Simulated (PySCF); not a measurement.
# What a change does: excited-state calculation on C₂H₇Al

System: C₂H₇Al, SMILES C[CH2][AlH2].
Method of run A: TDDFT LC-wPBE/def2-SVPD, vertical, gas phase, core orbitals frozen in the response (PySCF 2.14.0).

The geometry comes from this level: PBE0-D3(BJ)/def2-SVP. Text and figures count atoms from 1; the logs count them from 0 in places.

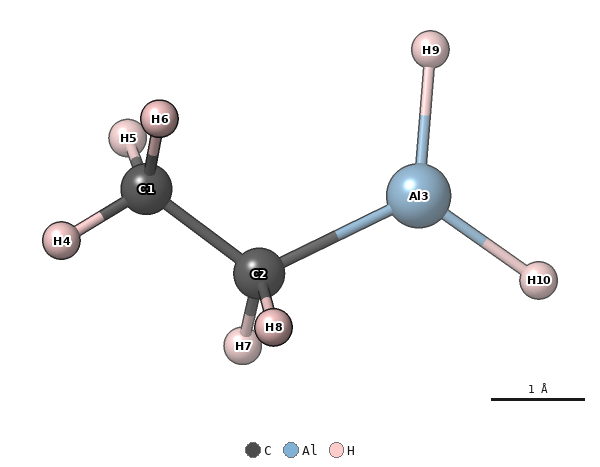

The structure as given in the input (ball-and-stick view, seen at a tilt; atoms are numbered from 1 in the order of the input). Sticks mark near contacts. Bond lengths as drawn: Al–C 1.96 Å, Al–H 1.60 Å, C–C 1.53 Å and C–H 1.10 to 1.11 Å.

**Input file, run A**
```
{"job": {"kind": "uv", "xc": "LC-wPBE", "basis": "def2-SVPD", "ip": true}, "charge": 0, "multiplicity": 1}
C     -1.217279    -0.052658     0.543390
C     -0.190657     0.258176    -0.544721
Al     1.688422    -0.178309    -0.172847
H     -2.243568     0.218422     0.244688
H     -1.000396     0.488674     1.478434
H     -1.230349    -1.124364     0.800522
H     -0.223291     1.331413    -0.816946
H     -0.456715    -0.255783    -1.489402
H      2.124206    -0.854753     1.205124
H      2.799804     0.148379    -1.269418
```

The first line tells a small driver script what to run in PySCF; the rest is the geometry in Å.

Command:
```bash
OMP_NUM_THREADS=1 python <driver script> task.json out
```

Hardware: 1 CPU thread, shared host.

**Output (run A)**
```
coarse grid: 8136 points
cycle   1  E = -322.4935550938  dE = -1.109e-01  |g| = 2.273e-01  |ddm| = 3.174e+00
cycle   2  E = -322.5094770791  dE = -1.592e-02  |g| = 1.147e-01  |ddm| = 4.502e-01
cycle   3  E = -322.5130071463  dE = -3.530e-03  |g| = 3.562e-02  |ddm| = 1.967e-01
cycle   4  E = -322.5134507514  dE = -4.436e-04  |g| = 3.979e-03  |ddm| = 7.091e-02
cycle   5  E = -322.5134593134  dE = -8.562e-06  |g| = 8.462e-04  |ddm| = 1.443e-02
final grid: 71912 points
cycle   6  E = -322.5719466948  dE = -1.256e-05  |g| = 2.911e-03  |ddm| = 3.432e-02
cycle   7  E = -322.5719476725  dE = -9.777e-07  |g| = 2.169e-03  |ddm| = 7.079e-03
cycle   8  E = -322.5719488925  dE = -1.220e-06  |g| = 9.399e-05  |ddm| = 2.440e-03
cycle   9  E = -322.5719488859  dE =  6.665e-09  |g| = 3.381e-05  |ddm| = 4.734e-04
cycle  10  E = -322.5719488863  dE = -4.314e-10  |g| = 1.225e-05  |ddm| = 9.677e-05
converged SCF energy = -322.5719488863

Static polarisability (au): isotropic 53.859, principal 46.002 53.584 61.991

Singlet excitations
state   eV       nm        f      main configurations
  1   5.3242    232.9   0.00252   H->L 0.95
  2   5.7535    215.5   0.00000   H-1->L 0.98
  3   7.4339    166.8   0.06011   H->L+1 0.63, H->L+2 0.28
  4   8.2841    149.7   0.01510   H-1->L+2 0.31, H->L+4 0.16, H-1->L+1 0.10
  5   8.4562    146.6   0.00224   H-2->L 0.85
  6   8.5116    145.7   0.00090   H->L+3 0.80
  7   8.6073    144.0   0.10069   H-1->L+1 0.65, H->L+4 0.20
  8   8.7207    142.2   0.15016   H-1->L+2 0.38, H->L+4 0.24, H-1->L+3 0.16
  9   8.7875    141.1   0.36382   H->L+2 0.54, H->L+1 0.28
 10   8.9503    138.5   0.05536   H-3->L 0.86

Triplet excitations (Tamm-Dancoff, eV): 4.9131 5.1246 6.8592 7.4568
Vertical ionisation energy (delta-SCF) = 9.9617 eV
```

For run B the input was changed thus:
```diff
-"xc": "LC-wPBE"
+"xc": "wB97X-D"
```

Predict how the results change.

The total energies belong to different methods, so their difference says nothing on which is more stable or more accurate. The HOMO goes from −10.28 to −9.43 eV. The LUMO goes from 0.76 to 0.40 eV. The lowest excitation goes from 5.32 to 5.01 eV. The strongest computed line goes from 8.79 to 8.24 eV (the strongest in each run, whichever transition that is). The functional changes from LC-wPBE to wB97X-D. The SCF takes 11 iterations against 10.

**Output (run B)**
```
coarse grid: 8136 points
cycle   1  E = -322.6027270262  dE = -1.291e-01  |g| = 2.621e-01  |ddm| = 3.228e+00
cycle   2  E = -322.6154073911  dE = -1.268e-02  |g| = 1.858e-01  |ddm| = 5.526e-01
cycle   3  E = -322.6245849491  dE = -9.178e-03  |g| = 2.726e-02  |ddm| = 2.483e-01
cycle   4  E = -322.6248675385  dE = -2.826e-04  |g| = 4.529e-03  |ddm| = 6.373e-02
cycle   5  E = -322.6248770757  dE = -9.537e-06  |g| = 1.182e-03  |ddm| = 1.364e-02
final grid: 71912 points
cycle   6  E = -322.6724149112  dE = -4.662e-05  |g| = 2.517e-03  |ddm| = 5.954e-02
cycle   7  E = -322.6724162755  dE = -1.364e-06  |g| = 1.773e-03  |ddm| = 7.448e-03
cycle   8  E = -322.6724170871  dE = -8.116e-07  |g| = 3.122e-04  |ddm| = 2.534e-03
cycle   9  E = -322.6724171312  dE = -4.410e-08  |g| = 4.203e-05  |ddm| = 9.587e-04
cycle  10  E = -322.6724171329  dE = -1.695e-09  |g| = 1.161e-05  |ddm| = 1.939e-04
cycle  11  E = -322.6724171330  dE = -1.614e-10  |g| = 2.184e-06  |ddm| = 7.521e-05
converged SCF energy = -322.6724171330

Static polarisability (au): isotropic 55.541, principal 47.050 55.269 64.306

Singlet excitations
state   eV       nm        f      main configurations
  1   5.0109    247.4   0.00199   H->L 0.98
  2   5.5223    224.5   0.00000   H-1->L 0.99
  3   7.0249    176.5   0.04940   H->L+1 0.79, H->L+2 0.17
  4   7.7593    159.8   0.00409   H-2->L 0.93
  5   7.9108    156.7   0.01795   H-1->L+1 0.51, H-1->L+2 0.20, H->L+4 0.09
  6   8.0002    155.0   0.00132   H->L+3 0.90
  7   8.1306    152.5   0.04607   H->L+4 0.43, H-1->L+1 0.31, H-1->L+2 0.09
  8   8.2362    150.5   0.30578   H->L+2 0.72, H->L+1 0.17
  9   8.2859    149.6   0.03935   H-3->L 0.81, H-1->L+2 0.09
 10   8.2873    149.6   0.12594   H-1->L+2 0.49, H->L+4 0.18, H-3->L 0.14

Triplet excitations (Tamm-Dancoff, eV): 4.7662 5.1640 6.6051 7.3906
Vertical ionisation energy (delta-SCF) = 9.7885 eV
```

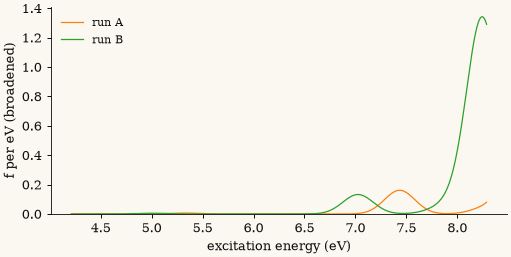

Absorption of the two runs from their computed states, each broadened by a Gaussian of 0.35 eV full width; the range ends where the shorter list of states ends.

**The two runs side by side**

| quantity | run A | run B |
| --- | --- | --- |
| outcome | converged | converged |
| total energy (hartree) | −322.571949 | −322.672417 |
| HOMO (eV) | −10.28 | −9.43 |
| LUMO (eV) | 0.76 | 0.40 |
| dipole moment (D) | 0.72 | 0.74 |
| lowest excitation (eV) | 5.32 | 5.01 |
| SCF iterations | 10 | 11 |
| strongest computed line (eV) | 8.79 | 8.24 |
| basis functions | 120 | 120 |
| wall time (shared host) | 27 s | 21 s |

Hardware used for the timed runs behind this: one thread of Arm Neoverse V2. The machines were shared with other jobs.
